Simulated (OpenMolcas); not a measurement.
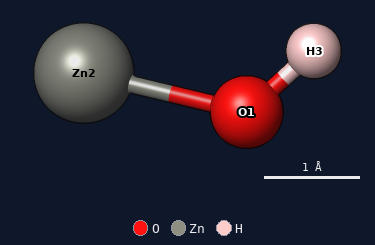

**Figure 1.** The input geometry (ball-and-stick view, seen at a tilt; atoms are numbered from 1 in the order of the input). Sticks mark near contacts. Bond lengths as drawn: H–O 0.96 Å and O–Zn 1.82 Å.

Geometry relaxation of ZnHO (part 1 of 4)

ZnHO, multiplicity 2, computed with CASSCF/ANO-RCC-VDZP, DKH2 (OpenMolcas 26.06).

The geometry comes from this level: GFN2-xTB.

The input:
```
* HOZn CASSCF

&gateway
  coord
  input.xyz
  basis
  ANO-RCC-VDZP
  group
  NoSym
>>> COPY $CurrDir/step2.RasOrb $Project.RasOrb
>>> EXPORT MOLCAS_MAXITER=40
>>> Do While

&seward

&rasscf
  fileorb
  $Project.RasOrb
  spin
  2
  nactel
  9 0 0
  inactive
  15
  ras2
  9
  orblisting
  Nothing

&slapaf
>>> EndDo
```

File input.xyz:
```
3

O     -0.289700    -0.355670    -0.206630
Zn     1.237150     0.075360     0.689010
H     -0.947450     0.280310    -0.482380
```

Hardware: 1 thread of AMD EPYC (Zen 3), 16 GiB of memory available, shared host.

Run as:
```bash
export MOLCAS_MEM=1860
pymolcas step14.input > step14.log
```

Log:
```
--- Start Module: gateway ---

                                              &GATEWAY

                       available to each process: 1.9 GB of memory, 1 thread

++    Symmetry information:
      ---------------------

                    Character Table for C1

                             E
                    a        1  x, y, xy, Rz, z, xz, Ry, yz, Rx, I
--

++    Basis set information:
      ----------------------

      Basis set label: O.ANO-RCC...3S2P1D.

      Electronic valence basis set:
      ------------------
      Associated Effective Charge   8.000000 au
      Associated Actual Charge      8.000000 au
      Nuclear Model: Point charge

      Shell  nPrim  nBasis  Cartesian Spherical Contaminant
         s      14       3        X
         p       9       2        X
         d       4       1                 X

      Basis set label: ZN.ANO-RCC...5S4P2D1F.

      Electronic valence basis set:
      ------------------
      Associated Effective Charge  30.000000 au
      Associated Actual Charge     30.000000 au
      Nuclear Model: Point charge

      Shell  nPrim  nBasis  Cartesian Spherical Contaminant
         s      21       5        X
         p      15       4        X
         d      10       2                 X
         f       6       1                 X

      Basis set label: H.ANO-RCC...2S1P.

      Electronic valence basis set:
      ------------------
      Associated Effective Charge   1.000000 au
      Associated Actual Charge      1.000000 au
      Nuclear Model: Point charge

      Shell  nPrim  nBasis  Cartesian Spherical Contaminant
         s       8       2        X
         p       4       1        X
--

++    Molecular structure info:
      -------------------------

                    ************************************************
                    **** Cartesian Coordinates / bohr, angstrom ****
                    ************************************************

     Center  Label                x              y              z                     x              y              z
        1      O1              -0.547454      -0.672119      -0.390474             -0.289700      -0.355670      -0.206630
        2      ZN2              2.337875       0.142410       1.302040              1.237150       0.075360       0.689010
        3      H3              -1.790421       0.529709      -0.911566             -0.947450       0.280310      -0.482380

                    ***************************************
                    *    InterNuclear Distances / bohr    *
                    ***************************************

               1 O1            2 ZN2           3 H3
    1 O1       0.000000
    2 ZN2      3.442845        0.000000
    3 H3       1.805795        4.700306        0.000000

                    *******************************************
                    *    InterNuclear Distances / angstrom    *
                    *******************************************

               1 O1            2 ZN2           3 H3
    1 O1       0.000000
    2 ZN2      1.821875        0.000000
    3 H3       0.955586        2.487295        0.000000
--

            Nuclear Potential Energy             80.52253560 au

--- Stop Module: gateway /rc=_RC_ALL_IS_WELL_ ---

>>> COPY step2.RasOrb step14.RasOrb

>>> EXPORT MOLCAS_MAXITER = 40

--- Start Module: seward ---

                                              &SEWARD

                       available to each process: 1.9 GB of memory, 1 thread

               SEWARD will generate:
                  Multipole Moment integrals up to order  2
                  Kinetic Energy integrals
                  Nuclear Attraction integrals (point charge)
                  One-Electron Hamiltonian integrals
                  Velocity integrals
                  Relativistic Douglas-Kroll-Hess integrals:
                    - Parametrization         : EXP
                    - DKH order of Hamiltonian: 2
                    - DKH order of Properties : 0
                         - multipole moment operators
                         - electric potential operators
                         - contact operators
                  Orbital angular momentum around (  1.7162  -0.0137   0.9400 )
                  Velocity quadrupole around (  1.7162  -0.0137   0.9400 )
                  Atomic mean-field integrals
                  Two-Electron Repulsion integrals

                   Integrals are discarded if absolute value <: 1.00E-14
                   Integral cutoff threshold is set to       <: 1.00E-16

            Nuclear Potential Energy             80.52253560 au

      Basis set specifications :
      Symmetry species         a
      Basis functions           53

--- Stop Module: seward /rc=_RC_ALL_IS_WELL_ ---
--- Module seward spent 5 seconds ---

--- Start Module: rasscf ---

                                              &RASSCF

                       available to each process: 1.9 GB of memory, 1 thread

      Header of the ONEINT file:
      --------------------------

      OrdInt status: non-squared

      Cartesian coordinates in angstrom:
      -----------------------------------------------------
      No.  Label        X            Y            Z
      -----------------------------------------------------
       1   O1        -0.28970000  -0.35567000  -0.20663000
       2   ZN2        1.23715000   0.07536000   0.68901000
       3   H3        -0.94745000   0.28031000  -0.48238000
      -----------------------------------------------------
      Nuclear repulsion energy =   80.52253560

++    Wave function specifications:
      -----------------------------

      Number of closed shell electrons          30
      Number of electrons in active shells       9
      Max number of holes in RAS1 space          0
      Max nr of electrons in RAS3 space          0
      Number of inactive orbitals               15
      Number of active orbitals                  9
      Number of secondary orbitals              29
      Spin quantum number                      0.5
      State symmetry                             1
--

++    Orbital specifications:
      -----------------------

      Symmetry species                           1
                                                 a
      Frozen orbitals                            0
      Inactive orbitals                         15
      Active orbitals                            9
      RAS1 orbitals                              0
      RAS2 orbitals                              9
      RAS3 orbitals                              0
      Secondary orbitals                        29
      Deleted orbitals                           0
      Number of basis functions                 53
--

++    CI expansion specifications:
      ----------------------------

      Number of CSFs                          8820
      Number of determinants                 15876
      Number of root(s) required                 1
      Root chosen for geometry opt.              1
      CI root used                               1

      highest root included in the CI            1
      max. size of the explicit Hamiltonian    200
--

++    Optimization specifications:
      ----------------------------

      RASSCF algorithm: Conventional
      Maximum number of macro iterations       200
      Maximum number of SX iterations          100
      Threshold for RASSCF energy            1.000E-08
      Threshold for max MO rotation          1.000E-01
      Threshold for max BLB element          1.000E-04
      Level shift parameter                  5.000E-01
      Make Quasi-Newton update
--

      The MO-coefficients are taken from the file:
      step14.RasOrb
      Title: RASSCF average (pseudo-natural) orbitals

      Total molecular charge    0.00

      ************************************************************************************************************************
      *                                            Wave function control section                                             *
      ************************************************************************************************************************

                                         RASSCF iterations: Energy and convergence statistics
                                         ----------------------------------------------------

          iter iter root      energy       change     param      element    value   shift minimum  type update hh:mm:ss
 Nr of preliminary CI iterations:   4
      Total energies have been shifted. Add                -1000.00 au
        1   1    6    1  -869.83704985    0.00E+00   1.40E-04   16  38 1 -3.53E-04*  0.24   0.00    SX    NO    0:00:00
        2   1    6    1  -869.83705003   -1.77E-07*  1.08E-04   12  40 1  8.15E-05   0.24   0.00    SX    NO    0:00:00
        3   1    5    1  -869.83705005   -1.80E-08* -6.90E-05   16  28 1  2.09E-05   0.24   0.00    SX    NO    0:00:00
        4   6    6    1  -869.83705313   -3.08E-06*  1.10E-04   16  38 1  2.68E-04*  0.24   0.00    SX    NO    0:00:00
        5   3    6    1  -869.83705323   -9.92E-08* -1.11E-04   12  40 1  1.31E-04*  0.24   1.47    QN   YES    0:00:00
        6   4    5    1  -869.83705326   -3.54E-08* -4.17E-05   12  40 1 -9.37E-05   0.24   0.80    QN   YES    0:00:00
        7   3    5    1  -869.83705327   -4.96E-09  -6.76E-05   12  40 1  7.78E-05   0.24   0.70    QN   YES    0:00:00
      Convergence after  7 iterations
        8   1    5    1  -869.83705327   -3.59E-09  -6.76E-05   12  40 1  1.91E-05   0.24   0.70    QN   YES    0:00:00

      ************************************************************************************************************************
                                                      Wave function printout:
                       occupation of active orbitals, and spin coupling of open shells (u,d: Spin up or down)
      ************************************************************************************************************************

      Note: transformation to natural orbitals
      has been made, which may change the order of the CSFs.

      printout of CI-coefficients larger than  0.05 for root  1
      energy=   -1869.837053
      conf/sym  111111111     Coeff  Weight
             1  2222u0000  -0.98733 0.97481
           170  2220u2000  -0.08508 0.00724

      Natural orbitals and occupation numbers for root  1
      sym 1:   1.990553   1.991250   1.991280   1.978268   1.001440   0.020913   0.008716   0.008675   0.008905

      ************************************************************************************************************************
      *                                                    Final results                                                     *
      ************************************************************************************************************************

++    Final optimization conditions:
      ------------------------------

      Average CI energy                           -1869.83705327
      RASSCF energy for state  1                  -1869.83705327
      Super-CI energy                                -0.00000000
      RASSCF energy change                            0.00000000
      Max change in MO coefficients              -9.012E-05
      Max non-diagonal density matrix element    -6.764E-05
      Maximum BLB matrix element                  1.912E-05
      (orbital pair  12,  40 in symmetry   1)
      Norm of electronic gradient            4.467E-05
--

      Final state energy(ies):
      ------------------------

::    RASSCF root number  1 Total energy:  -1869.83705327
      Von Neumann Entropy (Root   1) =  0.70644

      Mulliken population analysis for root number:  1
      -----------------------------------------------

++    Molecular charges:
      ------------------

      Mulliken charges per centre
      ---------------------------

                O1      ZN2     H3
      Total    8.7592 29.3056  0.9352

      N-E     -0.7592  0.6944  0.0648

      Total electronic charge=   39.000000

      Total            charge=   -0.000000
--

      Expectation values of various properties for root number:  1
      -----------------------------------------------------------

++    Molecular properties:
      ---------------------

      Charge (e):
                      =   -0.0000
      Dipole Moment (debye):
      Origin of the operator (angstrom)=    0.9082   -0.0073    0.4974
                   X=  1.1766E+00               Y=  1.6374E+00               Z=  8.6505E-01           Total=  2.1940E+00
      Quadrupole Moment (debye*angstrom):
      Origin of the operator (angstrom)=    0.9082   -0.0073    0.4974
                  XX= -2.2151E+01              XY= -3.6177E+00              XZ= -1.5829E+00              YY= -2.0095E+01
                  YZ= -1.9780E+00              ZZ= -2.1284E+01
      In traceless form (debye*angstrom)
                  XX= -1.4617E+00              XY= -5.4265E+00              XZ= -2.3743E+00              YY=  1.6222E+00
                  YZ= -2.9669E+00              ZZ= -1.6041E-01
--

      Mulliken spin population analysis for root number:  1
      ---------------------------------------------------

++    Molecular charges:
      ------------------

      Mulliken spin population per centre
      ---------------------------

                O1      ZN2     H3
      Total    0.0499  0.9273  0.0228

      Total electronic spin=    1.000000
--

      LoProp population analysis for root number:  1
      -----------------------------------------------

++    LoProp analysis:
      ----------------

++    Static properties:
      ------------------

      LoProp Charges per center

                   O1       ZN2      H3
      Nuclear      8.0000  30.0000   1.0000
      Electronic  -9.1084 -29.2167  -0.6750

      Total       -1.1084   0.7833   0.3250
--

      Natural Bond Order analysis for root number:  1

++    Natural Bond Order analysis
      ---------------------------
      Based on LoProp computed density
      -------------------------------------------------------------------------------------
      Atom A       Atom B       Bond Order
      -------------------------------------------------------------------------------------
      NBO located      0.999 non-bonded electrons on atom O1
      NBO located      0.933 non-bonded electrons on atom O1
      NBO located      1.016 non-bonded electrons on atom ZN2
      NBO located      1.005 non-bonded electrons on atom ZN2
      NBO located      0.994 non-bonded electrons on atom ZN2
      NBO located      0.995 non-bonded electrons on atom ZN2
      NBO located      0.995 non-bonded electrons on atom ZN2
      NBO located      0.998 non-bonded electrons on atom ZN2
      NBO located      1.002 non-bonded electrons on atom ZN2
      NBO located      0.999 non-bonded electrons on atom ZN2
      NBO located      1.000 non-bonded electrons on atom ZN2
      NBO located      1.000 non-bonded electrons on atom ZN2
      NBO located      1.000 non-bonded electrons on atom ZN2
      NBO located      1.000 non-bonded electrons on atom ZN2
      NBO located      1.000 non-bonded electrons on atom ZN2
      NBO located      1.000 non-bonded electrons on atom ZN2
      The remaining    4.086 electrons are to be considered as diffuse
--

--
```

The OpenMolcas run behind this (3 atoms in its input) took 2.2 min (wall time) on one thread of AMD EPYC 7R43 (Zen 3). The machine was shared, so the time is rough.
